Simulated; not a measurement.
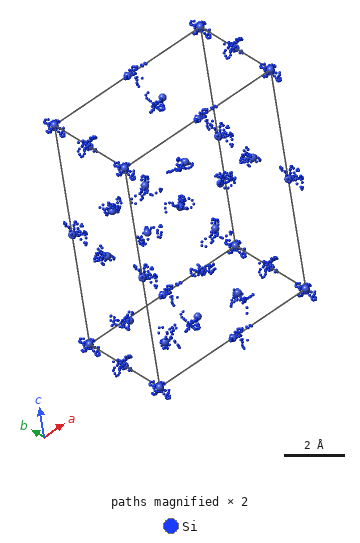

Molecular dynamics of a 16-atom cell of Si, 380 fs long. The cell was cut from the diamond crystal. Dots mark each atom's position at evenly spaced times, in the colour of its element; spheres stand at the starting positions. The excursions are magnified 2 times. Seen slightly off an axis in the reduced simulation cell.

Theory: DFT PBE, scalar-relativistic, plane waves, PAW. Set-up: plane-wave cutoff 420 eV; k-point mesh 3 × 3 × 3; Fermi-Dirac smearing 0.17 eV; low-accuracy preset; volume 1.05 times that of the reference cell; Langevin thermostat (NVT); set temperature 300 K, then to 2000 K over 190 steps; time step 2 fs; friction 0.02 per fs.

**Describe the motion.**

In the second half of the run the atoms are, in the root-mean-square, this far from where they began (common drift taken out): Si 0.24 Å. That is small against the typical shortest distance between atoms in the first frame, about 2.4 Å: the atoms vibrate about their sites and the arrangement holds. Under the programmed temperature the kinetic temperature goes from 262 K (first eighth) to 1327 K (last eighth), with a peak of 1628 K. That is well off the final set point of 2000 K. The potential energy in the second half lies on average 153 meV per atom above the first frame.

Limits of the set-up: the program's low-accuracy preset was used.

The run took of the order of 50 core-minutes on a shared host.
